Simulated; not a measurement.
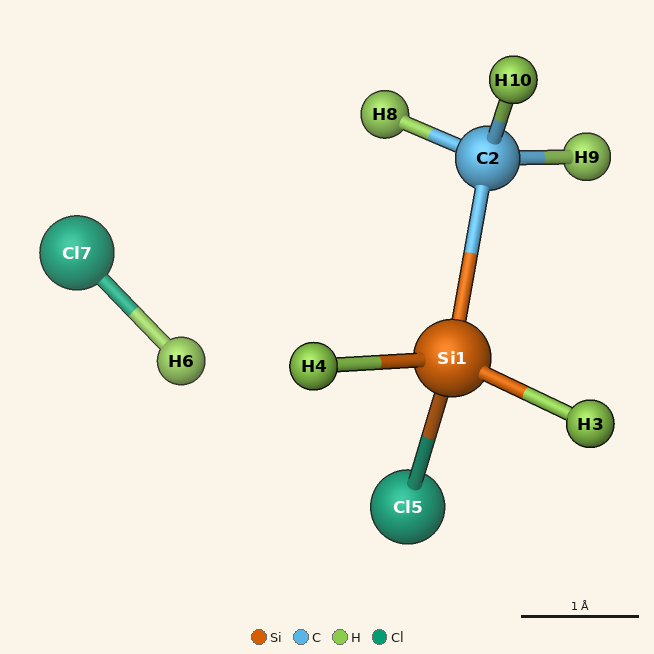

The atoms are numbered. Computed geometry: PBE0-D4/def2-TZVP optimisation.

What are the angles C2–Si1–H3, C2–Si1–H4, C2–Si1–Cl5, H3–Si1–Cl5, H4–Si1–Cl5, Si1–C2–H8, Si1–C2–H9, Si1–C2–H10?

```
     angle  degrees
 C2–Si1–H3    112.4
 C2–Si1–H4    112.4
C2–Si1–Cl5    109.3
H3–Si1–Cl5    105.9
H4–Si1–Cl5    106.4
 Si1–C2–H8    110.6
 Si1–C2–H9    110.9
Si1–C2–H10    109.7
```

Cost: the PBE0-D4/def2-TZVP run behind this (10 atoms in its input) took 49 s on 4 threads of Arm Neoverse V2. The host was shared with other jobs. The program was a development build.
